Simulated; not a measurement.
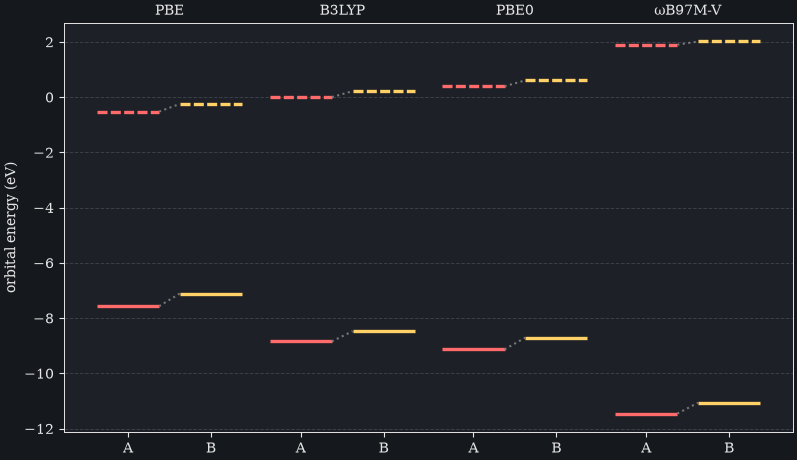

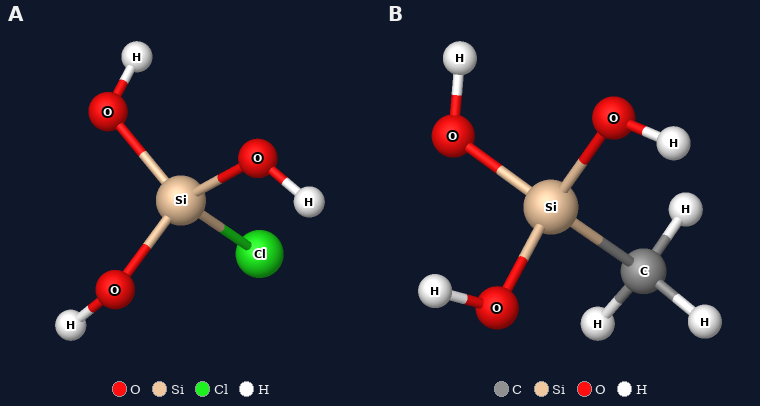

One change: A, SiH₃O₃Cl (SMILES O[Si](O)(O)Cl), becomes B, CH₆O₃Si (SMILES C[Si](O)(O)O). Cl on Si is replaced by CH₃. HOMO (solid) and LUMO (dashed) computed in def2-TZVPP at PBE0-D4/def2-TZVP geometries, both minima by their frequencies, gas phase. Empty levels above zero depend strongly on the basis.

**What does the change do to HOMO and LUMO?**

PBE: the HOMO rises by 0.46 eV, the LUMO rises by 0.28 eV, and the separation goes from 7.04 to 6.86 eV. B3LYP: the HOMO rises by 0.37 eV, the LUMO rises by 0.22 eV, and the separation goes from 8.84 to 8.69 eV. PBE0: the HOMO rises by 0.43 eV, the LUMO rises by 0.22 eV, and the separation goes from 9.52 to 9.32 eV. ωB97M-V: the HOMO rises by 0.39 eV, the LUMO rises by 0.12 eV, and the separation goes from 13.35 to 13.08 eV.

**Do the functionals agree on the effect?**

They agree on the direction for both levels; the HOMO shift lies between 0.37 and 0.46 eV and the LUMO shift between 0.12 and 0.28 eV, while the separations themselves differ by up to 6.3 eV between functionals.
